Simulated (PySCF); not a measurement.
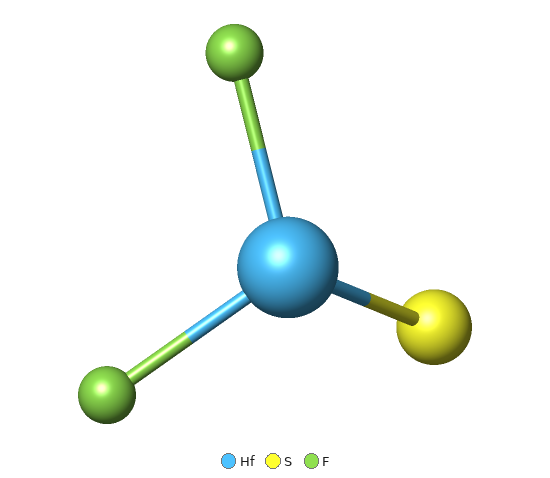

Charge 0, singlet. Harmonic vibrations computed with RKS-based PBE, Hf def2-SVP with ECP60, S def2-SVP, F def2-SVP; scalar-relativistic core potentials; density fitting (PySCF 2.14.0) at a stationary point of the same level.

Q: Minimum or transition state?

A: A minimum: no imaginary frequency, and the lowest mode lies at 114 cm⁻¹.

Q: How many vibrational modes are there, and where do they lie?

A: 6 modes: 114, 165, 168, 486, 644, 645 cm⁻¹.

The search tried a few shapes and spins; others may lie lower.

The PySCF run behind this (4 atoms in its input) needed 22 s of wall time on 4 threads (processor not recorded).
